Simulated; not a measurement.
# Ga3N: a trial structure relaxed, part 4 of 4

Aim: relax Ga3N from this start, Li3N type (P6/mmm, No. 191), and see where it ends.

DFT PBE, scalar-relativistic, plane waves, PAW. The steps go on from the part before.

### 5 The relaxation

Contents of input.yaml:

```yaml
crystal:
  lattice:
    - [5.0918032045, 0.0, 0.0]
    - [-2.5459016022, 4.4096309261, 0.0]
    - [0.0, 0.0, 3.56368168]
  atoms:
    - { symbol: Ga, position: [0.0, 0.0, 0.5] }
    - { symbol: Ga, position: [0.3333333333, 0.6666666667, 0.0] }
    - { symbol: Ga, position: [0.6666666667, 0.3333333333, 0.0] }
    - { symbol: "N", position: [0.0, 0.0, 0.0] }
basis:
  ecutwfc: 420
kpoints:
  mp_grid: { grid: [12, 12, 14] }
hamiltonian:
  xc: pbe
scf:
  occupations: { method: gaussian, width: 0.1 }
output:
  forces: true
  stress: true
  eigenvalues: true
  write_density: true
  write_potential: true
  elf: true
  volumetric_format: npy
relax:
  adjacent_minimum: "off"
  f_tol: 0.01
  max_steps: 80
  cell: { stress_tol: 0.05 }
```

Started as:

```
dft run input.yaml --threads 1 --pin off --max-ram 2560MiB --backend cpu --events-out ev --progress --plain --runs-dir out
```

Output:

```text
Warning: RAYON_NUM_THREADS=1 ignored (pool sized by the plan → 1); use --threads N
Engine: dft, x86_64-unknown-linux-gnu
Pseudopotentials: kind: paw
Pseudopotential: Ga, paw, valence charge 13, recommended cutoff 420 eV (normal), Ga.paw
Pseudopotential: N, paw, valence charge 5, recommended cutoff 420 eV (normal), N.paw
Functional definition: PBE
  parameter kappa = 0.804
  parameter beta = 0.06672455060314922
  exchange = pbe_x(kappa = kappa, mu = beta*pi^2/3)
  correlation = pbe_c(beta = beta)
Crystal: 4 atoms, lattice volume = 80.015 Å³
Basis set: ecut = 420 eV, 1577 PW (Γ), exchange–correlation on 72×72×48 points (8 copies of the dense FFT grid, shifted against one another)
Bands: 27, of which v1, the nominal top of the filled ones, is band 22 counted from 1 (21 counted from 0)
Symmetry: 24 space group operations
Space group: P6/mmm (ITA 191), of the structure as read, at distance tolerance 4.3e-5 Å
k-points: 152 of 2016
Non-local potential: Ga, projectors of the file, l = 0: 2, l = 1: 2, l = 2: 3, l = 3: 1
Non-local potential: N, projectors of the file, l = 0: 2, l = 1: 2, l = 2: 1
PAW form: soft (Blöchl's): semilocal exchange-correlation on the pseudo side does not see the compensation charge
PAW one-centre angular grid: Ga, 590 points (default); XC on 64 Gauss nodes
PAW one-centre angular grid: N, 110 points (default); XC on 64 Gauss nodes
Initial density: superposition of atomic densities (neutral atoms: chi_scale 0, normalization atom), corrected by the library's trained network
Initial wavefunctions: pseudopotential atomic-orbital guess
Functional: x = pbe(κ = 0.804, μ = 0.2195149727645171), c = pbe(β = 0.06672455060314922)
SCF iter   1: F=—  HF=-11730.505988 eV  |F-HF|=—  |Δ(HF+E_count)|=         —  Δρ=6.53e-3  dr2=4.28e-2  ethr=1.77e-3  ⟨swp⟩=5.8  Hψ=15857  notcnv=0
preconditioner: auto → Kerker (q_TF=auto, 2.469 Å⁻¹)  [metal: Δε(μ)=0.035 eV  Ē_g=14.675 eV  σ=0.100 eV  W_gap=0.19  n_scr=26 (ndim 8)  ℏωp=27.5 eV  f_vac=0.000  D(μ)=1.46/eV (n_scr^D=8)]
SCF iter   2: F=—  HF=-11730.498820 eV  |F-HF|=—  |Δ(HF+E_count)|=   7.17e-3  Δρ=3.38e-3  dr2=1.50e-2  ethr=9.72e-5  ⟨swp⟩=1.1  Hψ=5331  notcnv=0
SCF iter   3: F=—  HF=-11730.494895 eV  |F-HF|=—  |Δ(HF+E_count)|=   3.92e-3  Δρ=1.28e-3  dr2=2.29e-3  ethr=3.40e-5  ⟨swp⟩=2.0  Hψ=7291  notcnv=0
SCF iter   4: F=—  HF=-11730.493810 eV  |F-HF|=—  |Δ(HF+E_count)|=   1.09e-3  Δρ=5.19e-4  dr2=2.91e-4  ethr=5.21e-6  ⟨swp⟩=2.0  Hψ=7361  notcnv=0
SCF iter   5: F=—  HF=-11730.493786 eV  |F-HF|=—  |Δ(HF+E_count)|=   2.34e-5  Δρ=1.16e-4  dr2=1.72e-5  ethr=6.60e-7  ⟨swp⟩=2.0  Hψ=7311  notcnv=0
SCF iter   6: F=—  HF=-11730.493768 eV  |F-HF|=—  |Δ(HF+E_count)|=   1.86e-5  Δρ=3.69e-5  dr2=1.70e-6  ethr=3.91e-8  ⟨swp⟩=2.0  Hψ=7082  notcnv=0  defer=4
SCF iter   7: F=—  HF=-11730.493768 eV  |F-HF|=—  |Δ(HF+E_count)|=   3.91e-7  Δρ=3.39e-5  dr2=5.92e-7  ethr=3.87e-9  ⟨swp⟩=2.0  Hψ=7386  notcnv=0  defer=5
SCF iter   8: F=—  HF=-11730.493768 eV  |F-HF|=—  |Δ(HF+E_count)|=   4.79e-7  Δρ=9.69e-6  dr2=1.27e-7  ethr=1.35e-9  ⟨swp⟩=2.0  Hψ=7188  notcnv=0  defer=5
SCF iter   9: F=-11730.493768 eV  HF=-11730.493768 eV  |F-HF|=4.36e-9  |Δ(HF+E_count)|=   2.83e-8  Δρ=3.32e-6  dr2=1.60e-8  ethr=2.27e-10  ⟨swp⟩=9.3  Hψ=25146  notcnv=0
SCF 1 converged in 9 iterations: F = -11730.493768 eV  dr2 = 1.60e-8
relax step   1: F+E_penalty+E_count = -11730.49376773 eV  Δ(F+E_penalty+E_count) = +0.000e0 eV  max|allowed force component| = 4.626e-17 eV/Å  Δτ_max = 0.0000 Å  P = -0.148 GPa  Ω = 80.015 Å³  (9 SCF iters, dr2 threshold 1.00e-7 eV, accepted)
Crystal: 4 atoms, lattice volume = 79.487 Å³
Basis set: ecut = 420 eV, 1553 PW (Γ), exchange–correlation on 72×72×48 points (8 copies of the dense FFT grid, shifted against one another)
Initial density: handed on by an earlier stage of this run
Initial wavefunctions: those handed on with the density
iter 1 solved again at ethr=3.04e-8 eV; its pass at ethr=3.10e-3 eV (dr2=1.34e-5 eV) is discarded
SCF iter   1: F=—  HF=-11730.495099 eV  |F-HF|=—  |Δ(HF+E_count)|=         —  Δρ=1.68e-4  dr2=2.09e-5  ethr=3.04e-8  ⟨swp⟩=3.0  Hψ=23301  notcnv=0
preconditioner: auto → Kerker (q_TF=auto, 2.472 Å⁻¹)  [metal: Δε(μ)=0.007 eV  Ē_g=14.665 eV  σ=0.100 eV  W_gap=0.04  n_scr=20 (ndim 8)  ℏωp=27.6 eV  f_vac=0.000  D(μ)=1.50/eV (n_scr^D=8)]
SCF iter   2: F=—  HF=-11730.495082 eV  |F-HF|=—  |Δ(HF+E_count)|=   1.71e-5  Δρ=9.73e-5  dr2=8.76e-6  ethr=3.04e-8  ⟨swp⟩=2.0  Hψ=4756  notcnv=0
SCF iter   3: F=—  HF=-11730.495082 eV  |F-HF|=—  |Δ(HF+E_count)|=   2.21e-7  Δρ=3.80e-5  dr2=1.32e-6  ethr=1.99e-8  ⟨swp⟩=2.0  Hψ=6876  notcnv=0
iter 4 did not close the SCF: its close was put off for the readings that it lacked (scf_convergence_deferred on its scf_iter line)
SCF iter   4: F=-11730.495081 eV  HF=-11730.495081 eV  |F-HF|=1.28e-7  |Δ(HF+E_count)|=   7.59e-7  Δρ=1.65e-5  dr2=2.71e-7  ethr=2.99e-9  ⟨swp⟩=2.0  Hψ=7223  notcnv=0
iter 5 did not close the SCF: its close was put off for the readings that it lacked (scf_convergence_deferred on its scf_iter line)
SCF iter   5: F=-11730.495081 eV  HF=-11730.495081 eV  |F-HF|=2.34e-9  |Δ(HF+E_count)|=   3.64e-8  Δρ=3.06e-6  dr2=1.26e-8  ethr=6.17e-10  ⟨swp⟩=2.0  Hψ=5069  notcnv=0
SCF iter   6: F=-11730.495081 eV  HF=-11730.495081 eV  |F-HF|=3.97e-10  |Δ(HF+E_count)|=   1.82e-9  Δρ=1.21e-6  dr2=1.41e-9  ethr=2.86e-11  ⟨swp⟩=5.0  Hψ=25057  notcnv=0
SCF 2 converged in 6 iterations: F = -11730.495081 eV  dr2 = 1.41e-9
relax step   2: F+E_penalty+E_count = -11730.49508086 eV  Δ(F+E_penalty+E_count) = -1.313e-3 eV  max|allowed force component| = 6.823e-17 eV/Å  Δτ_max = 0.0000 Å  P = +0.077 GPa  Ω = 79.487 Å³  energy of the carried Pulay correction = +5.347e-4 eV  (6 SCF iters, dr2 threshold 2.79e-7 eV, accepted)
Crystal: 4 atoms, lattice volume = 79.357 Å³
Basis set: ecut = 420 eV, 1565 PW (Γ), exchange–correlation on 72×72×48 points (8 copies of the dense FFT grid, shifted against one another)
iter 1 solved again at ethr=8.97e-7 eV; its pass at ethr=3.10e-3 eV (dr2=3.95e-4 eV) is discarded
SCF iter   1: F=—  HF=-11730.495816 eV  |F-HF|=—  |Δ(HF+E_count)|=         —  Δρ=6.41e-4  dr2=4.12e-4  ethr=8.97e-7  ⟨swp⟩=2.1  Hψ=19722  notcnv=0
preconditioner: auto → Kerker (q_TF=auto, 2.473 Å⁻¹)  [metal: Δε(μ)=0.024 eV  Ē_g=14.662 eV  σ=0.100 eV  W_gap=0.13  n_scr=20 (ndim 8)  ℏωp=27.6 eV  f_vac=0.000  D(μ)=1.48/eV (n_scr^D=8)]
SCF iter   2: F=—  HF=-11730.495739 eV  |F-HF|=—  |Δ(HF+E_count)|=   7.71e-5  Δρ=3.27e-4  dr2=1.10e-4  ethr=8.97e-7  ⟨swp⟩=2.0  Hψ=4784  notcnv=0
SCF iter   3: F=—  HF=-11730.495693 eV  |F-HF|=—  |Δ(HF+E_count)|=   4.53e-5  Δρ=1.19e-4  dr2=2.06e-5  ethr=2.51e-7  ⟨swp⟩=2.0  Hψ=7283  notcnv=0
SCF iter   4: F=—  HF=-11730.495684 eV  |F-HF|=—  |Δ(HF+E_count)|=   8.84e-6  Δρ=4.38e-5  dr2=4.31e-6  ethr=4.69e-8  ⟨swp⟩=2.0  Hψ=7282  notcnv=0
iter 5 did not close the SCF: its close was put off for the readings that it lacked (scf_convergence_deferred on its scf_iter line)
SCF iter   5: F=-11730.495683 eV  HF=-11730.495683 eV  |F-HF|=1.37e-7  |Δ(HF+E_count)|=   8.82e-7  Δρ=1.40e-5  dr2=2.28e-7  ethr=9.80e-9  ⟨swp⟩=2.0  Hψ=7235  notcnv=0
SCF iter   6: F=-11730.495683 eV  HF=-11730.495683 eV  |F-HF|=2.07e-8  |Δ(HF+E_count)|=   3.97e-8  Δρ=4.81e-6  dr2=1.68e-8  ethr=5.19e-10  ⟨swp⟩=6.1  Hψ=26321  notcnv=0
SCF 3 converged in 6 iterations: F = -11730.495683 eV  dr2 = 1.68e-8
relax step   3: F+E_penalty+E_count = -11730.49568341 eV  Δ(F+E_penalty+E_count) = -6.026e-4 eV  max|allowed force component| = 1.110e-16 eV/Å  Δτ_max = 0.0000 Å  P = +0.100 GPa  Ω = 79.357 Å³  energy of the carried Pulay correction = +7.072e-4 eV  (6 SCF iters, dr2 threshold 3.63e-7 eV, accepted)
Crystal: 4 atoms, lattice volume = 79.500 Å³
iter 1 solved again at ethr=2.38e-6 eV; its pass at ethr=3.10e-3 eV (dr2=1.05e-3 eV) is discarded
SCF iter   1: F=—  HF=-11730.496151 eV  |F-HF|=—  |Δ(HF+E_count)|=         —  Δρ=1.01e-3  dr2=1.08e-3  ethr=2.38e-6  ⟨swp⟩=2.2  Hψ=19576  notcnv=0
preconditioner: auto → Kerker (q_TF=auto, 2.472 Å⁻¹)  [metal: Δε(μ)=0.006 eV  Ē_g=14.646 eV  σ=0.100 eV  W_gap=0.03  n_scr=20 (ndim 8)  ℏωp=27.6 eV  f_vac=0.000  D(μ)=1.50/eV (n_scr^D=8)]
SCF iter   2: F=—  HF=-11730.495956 eV  |F-HF|=—  |Δ(HF+E_count)|=   1.95e-4  Δρ=5.28e-4  dr2=3.09e-4  ethr=2.38e-6  ⟨swp⟩=2.0  Hψ=4418  notcnv=0
SCF iter   3: F=—  HF=-11730.495888 eV  |F-HF|=—  |Δ(HF+E_count)|=   6.81e-5  Δρ=2.01e-4  dr2=5.90e-5  ethr=7.01e-7  ⟨swp⟩=2.0  Hψ=7225  notcnv=0
SCF iter   4: F=—  HF=-11730.495844 eV  |F-HF|=—  |Δ(HF+E_count)|=   4.45e-5  Δρ=6.83e-5  dr2=1.13e-5  ethr=1.34e-7  ⟨swp⟩=2.0  Hψ=7315  notcnv=0
SCF iter   5: F=—  HF=-11730.495841 eV  |F-HF|=—  |Δ(HF+E_count)|=   2.24e-6  Δρ=2.19e-5  dr2=5.16e-7  ethr=2.56e-8  ⟨swp⟩=2.0  Hψ=7268  notcnv=0
SCF iter   6: F=-11730.495841 eV  HF=-11730.495841 eV  |F-HF|=8.32e-8  |Δ(HF+E_count)|=   8.92e-8  Δρ=8.44e-6  dr2=4.76e-8  ethr=4.06e-10  ⟨swp⟩=8.9  Hψ=29488  notcnv=0
SCF 4 converged in 6 iterations: F = -11730.495841 eV  dr2 = 4.76e-8
  Residual-converged pass: ⟨swp⟩=1.0  Hψ=4716  notcnv=0  max |occ|·‖R‖ = 7.1e-9 eV (tolerance 1.0e-8 eV)  dr2=4.76e-8  dr2_onsite=6.75e-8  max |Δocc| = 3.5e-10
relax step   4: F+E_penalty+E_count = -11730.49584131 eV  Δ(F+E_penalty+E_count) = -1.579e-4 eV  max|allowed force component| = 2.729e-16 eV/Å  Δτ_max = 0.0000 Å  P = -0.005 GPa  Ω = 79.500 Å³  energy of the carried Pulay correction = +6.257e-4 eV  (6 SCF iters, dr2 threshold 1.79e-7 eV, accepted)
Initial wavefunctions: pseudopotential atomic-orbital guess (no wavefunctions were taken with the density)
iter 1 solved again at ethr=8.46e-8 eV; its pass at ethr=3.10e-3 eV (dr2=3.72e-5 eV) is discarded
SCF iter   1: F=—  HF=-11730.495294 eV  |F-HF|=—  |Δ(HF+E_count)|=         —  Δρ=3.16e-5  dr2=1.59e-7  ethr=8.46e-8  ⟨swp⟩=3.0  Hψ=26014  notcnv=0
preconditioner: auto → Kerker (q_TF=auto, 2.472 Å⁻¹)  [metal: Δε(μ)=0.005 eV  Ē_g=14.640 eV  σ=0.100 eV  W_gap=0.03  n_scr=20 (ndim 8)  ℏωp=27.6 eV  f_vac=0.000  D(μ)=1.50/eV (n_scr^D=8)]
SCF iter   2: F=—  HF=-11730.495275 eV  |F-HF|=—  |Δ(HF+E_count)|=   1.90e-5  Δρ=1.82e-5  dr2=6.75e-8  ethr=3.62e-10  ⟨swp⟩=2.0  Hψ=7478  notcnv=0
SCF iter   3: F=—  HF=-11730.495275 eV  |F-HF|=—  |Δ(HF+E_count)|=   8.78e-8  Δρ=8.64e-6  dr2=1.82e-8  ethr=1.53e-10  ⟨swp⟩=2.5  Hψ=7279  notcnv=0
SCF iter   4: F=—  HF=-11730.495275 eV  |F-HF|=—  |Δ(HF+E_count)|=   3.00e-8  Δρ=1.23e-6  dr2=2.44e-9  ethr=4.13e-11  ⟨swp⟩=2.1  Hψ=7343  notcnv=0
SCF iter   5: F=—  HF=-11730.495275 eV  |F-HF|=—  |Δ(HF+E_count)|=  3.64e-11  Δρ=5.01e-7  dr2=3.86e-10  ethr=5.54e-12  ⟨swp⟩=2.9  Hψ=7503  notcnv=0
SCF iter   6: F=—  HF=-11730.495275 eV  |F-HF|=—  |Δ(HF+E_count)|=  3.09e-11  Δρ=3.25e-7  dr2=8.09e-11  ethr=1.00e-12  ⟨swp⟩=2.0  Hψ=7463  notcnv=0
SCF iter   7: F=-11730.495275 eV  HF=-11730.495275 eV  |F-HF|=3.64e-12  |Δ(HF+E_count)|=  9.28e-11  Δρ=9.88e-8  dr2=6.14e-12  ethr=1.00e-12  ⟨swp⟩=5.3  Hψ=18582  notcnv=0
SCF 5 converged in 7 iterations: F = -11730.495275 eV  dr2 = 6.14e-12
relax step   5: F+E_penalty+E_count = -11730.49527527 eV  Δ(F+E_penalty+E_count) = +5.660e-4 eV  max|allowed force component| = 2.614e-16 eV/Å  Δτ_max = 0.0000 Å  P = -0.013 GPa  Ω = 79.500 Å³  stress off target by 3.39e-2 GPa  SCF on the basis re-selected at this cell (its energy is not comparable with the rows above)  (7 SCF iters)
basis re-selected at this cell: Δ(F+E_penalty+E_count) = +5.660e-4 eV, ΔP = -0.008 GPa vs the last step (what re-selecting the basis moved, of the pressure what is left beyond the Pulay correction that the steps carried, after the strain that the cell walked since its last selection, with what the two solves' SCF thresholds leave and, on support functions, any second-order correction that the steps lacked; it is no measure of the basis error at this ecutwfc). This SCF's stress stands 3.39e-2 GPa from its target on what of the cell is left free (relax.cell.stress_tol is 5.00e-2 GPa) and its largest allowed force component is 2.61e-16 eV/Å (relax.f_tol is 1.00e-2 eV/Å): within both
SCF converged after 7 iterations
Free energy (F): -11730.495275 eV
Harris-Foulkes:  -11730.495275 eV  (|F-HF|=3.64e-12)
Internal energy: -11730.487798 eV  (E = F + TS)
E sigma→0 (E₀):  -11730.491537 eV
Entropy (-TS):   -0.007477 eV (-1.869 meV/atom)
Fermi energy:    7.165569 eV
--- Per-component energies (eV) ---
  E_band       = -218.634837
  E_kinetic    = 467.913350
  E_local      = -6244.970964  (includes V_loc(G=0)·N_el)
  E_nonlocal   = 1313.984435
  E_hartree    = 2862.799042
  E_xc         = -264.930330
  E_vxc        = -246.095303  (∫ρ·V_xc dr)
  E_paw        = -6083.177258  (= ΣΔE_a)
  E_vpaw       = -1235.063966  (= ΣTr[D̂ρ^β])
  E_aug_tail   = -0.000336  (compensation charges beyond the density's cutoff)
  E_ewald      = -3782.105737
  E_smearing   = -0.007477  (= −TS)
  E_closure    = -0.000000  (closes the sum)
  Σ components = -11730.495275   (vs F -11730.495275, Δ=0.00e0)
--- Forces (eV/Å), atoms counted from 1 ---
  atom   1  Ga    -0.00000000     0.00000000     0.00000000
  atom   2  Ga    -0.00000000    -0.00000000     0.00000000
  atom   3  Ga     0.00000000     0.00000000    -0.00000000
  atom   4  N     -0.00000000     0.00000000     0.00000000
  max |Σ_I F_I| component: 2.78e-17 eV/Å
--- Stress (GPa, compression-positive) ---
       -0.033887       0.000000       0.000000
        0.000000      -0.033887      -0.000000
        0.000000      -0.000000       0.027389
  P = ⅓ Tr σ = -0.0135 GPa (-0.135 kbar)
--- Band table (eV; the first three rows and the last of 152) ---
  k-point 0: bands = ["-10.2118", "-8.3595", "-8.3595", "-8.2372", "-8.2372", "-7.8447", "-7.8421", "-7.8421", "-7.7936", "-7.7936", "-7.7817", "-7.7817", "-7.7359", "-7.7279", "-7.7279", "-6.3203", "-0.2186", "1.7487", "3.1120", "3.1120", "4.5584", "6.4805", "6.4805", "7.0279", "10.6989", "11.2802", "11.2802"]
  k-point 1: bands = ["-10.1688", "-8.3596", "-8.3596", "-8.2418", "-8.2418", "-7.8431", "-7.8420", "-7.8420", "-7.7944", "-7.7944", "-7.7809", "-7.7809", "-7.7333", "-7.7287", "-7.7287", "-6.3526", "-0.2213", "1.5799", "3.1627", "3.1627", "4.6066", "6.5268", "6.5268", "7.2440", "10.4163", "11.2127", "11.2127"]
  k-point 2: bands = ["-10.0417", "-8.3598", "-8.3598", "-8.2544", "-8.2544", "-7.8417", "-7.8417", "-7.8393", "-7.7967", "-7.7967", "-7.7787", "-7.7787", "-7.7309", "-7.7309", "-7.7262", "-6.4517", "-0.2540", "1.2165", "3.3104", "3.3104", "4.7495", "6.6625", "6.6625", "7.5998", "10.0308", "10.9930", "10.9930"]
  k-point 151: bands = ["-8.7774", "-8.3558", "-8.3558", "-8.3212", "-8.3212", "-8.0282", "-7.8408", "-7.8408", "-7.8337", "-7.7818", "-7.7818", "-7.7332", "-7.7054", "-7.7054", "-7.6920", "-7.4615", "-0.8161", "1.5745", "1.5745", "5.3003", "5.3003", "6.0289", "6.0289", "7.2514", "10.6058", "11.4601", "11.4601"]
--- Relaxed structure (4 steps of the walk, 4 accepted, 1 SCFs on fresh bases) ---
  F+E_penalty+E_count = -11730.49527527 eV   max|allowed force component| = 2.614e-16 eV/Å   (the final SCF, on the basis selected at the relaxed cell)
  cell:  # Å, volume = 79.5001 Å³
    - [5.0596086574144365, -2.8684890524655353e-11, 4.5472088754434336e-32]
    - [-2.529804328682376, 4.381749630542921, -6.2739908253977325e-21]
    - [3.0793227472907375e-33, -5.070380387702655e-21, 3.585940172578512]
  atoms:
    - { symbol: Ga, position: [-2.1723135603195873e-35, -6.554556500185075e-35, 0.5] }
    - { symbol: Ga, position: [0.33333333333333326, 0.6666666666666667, 2.34196090503026e-33] }
    - { symbol: Ga, position: [0.6666666666666669, 0.3333333333333333, -2.3420549445783256e-33] }
    - { symbol: N, position: [-8.521743048294206e-35, 2.183776801951341e-35, -9.055679078826712e-72] }
```

Wall time 74 s (1 thread of Intel Xeon Platinum 8488C (Sapphire Rapids), shared host); peak memory 0.59 GiB.

The steps of the relaxation:

| step | energy from step 1 (eV/cell) | largest force component (eV/Å) | pressure (GPa) | volume (Å³) |
| --- | --- | --- | --- | --- |
| 1 | 0.0000 | 0.0000 | -0.15 | 80.02 |
| 2 | -0.0013 | 0.0000 | 0.08 | 79.49 |
| 3 | -0.0019 | 0.0000 | 0.10 | 79.36 |
| 4 | -0.0021 | 0.0000 | -0.01 | 79.50 |
| 5 | -0.0015 | 0.0000 | -0.01 | 79.50 |

Step 1 is the start. Step 5 repeats the geometry before it on a plane-wave basis chosen anew for that cell, so its energy need not be comparable with the rows above.

|  | before | after | change |
| --- | --- | --- | --- |
| a (Å) | 5.092 | 5.060 | -0.6 % |
| b (Å) | 5.092 | 5.060 | -0.6 % |
| c (Å) | 3.564 | 3.586 | +0.6 % |
| volume (Å³/atom) | 20.00 | 19.88 | -0.6 % |
| shortest distance (Å) | 1.782 | 1.793 | +0.6 % |
| space group (0.01 Å) | P6/mmm | P6/mmm | same |

Forces and stress were held to the start's 24 operations: a distortion of lower symmetry was not tested.

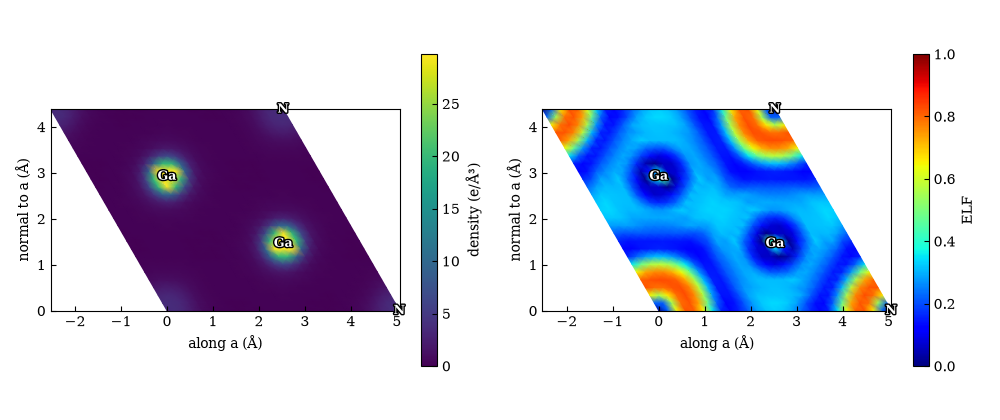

Density (left) and ELF (right) in a lattice plane of the grid's cell (edges 5.06 and 5.06 Å, at 0.000 of the third edge), which holds Ga and N. Only atoms in the plane are labelled; the density scale stops at 29.73 e/Å³. Both are smooth fields of the valence electrons: close to the nuclei they are not physical.

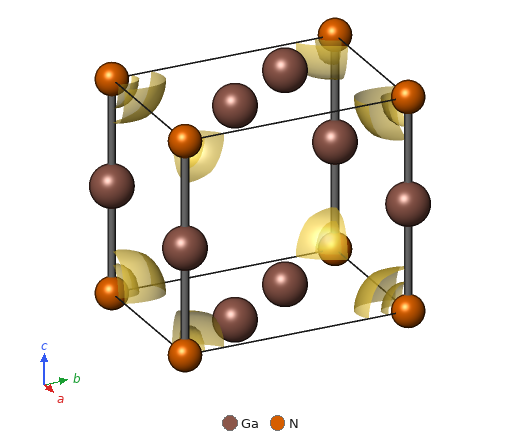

Surface of ELF = 0.73, drawn in one cell.

Outside the cores ELF peaks at 0.83 beside N, off the lines to its neighbours, 0.7 Å from N; 0.79 in the shell around N, 0.6 Å from N.

### 6 Results

The summary covers parts 1 to 4. Changes of volume or cell count from the first structure of part 1.

Formation energies count from the elements, computed with the same settings in runs not shown here.

```
                          quantity                                                                       value
                              cell  a = 5.060 Å, b = 5.060 Å, c = 3.586 Å, α = 90.00°, β = 90.00°, γ = 120.00°
                       space group                                                            P6/mmm (No. 191)
                            volume                                                               19.88 Å³/atom
                   gap on the mesh                                                                none (metal)
formation energy from the elements                                                              +0.645 eV/atom
```

What this shows: The space group stayed P6/mmm, and from the first guess the volume went from 15.64 to 19.88 Å³/atom. The formation energy of +0.65 eV/atom is positive, so the elements lie lower than this structure; another structure of the compound can lie lower. The final runs have no spin polarisation, so no magnetic state was tried and one may lie lower.
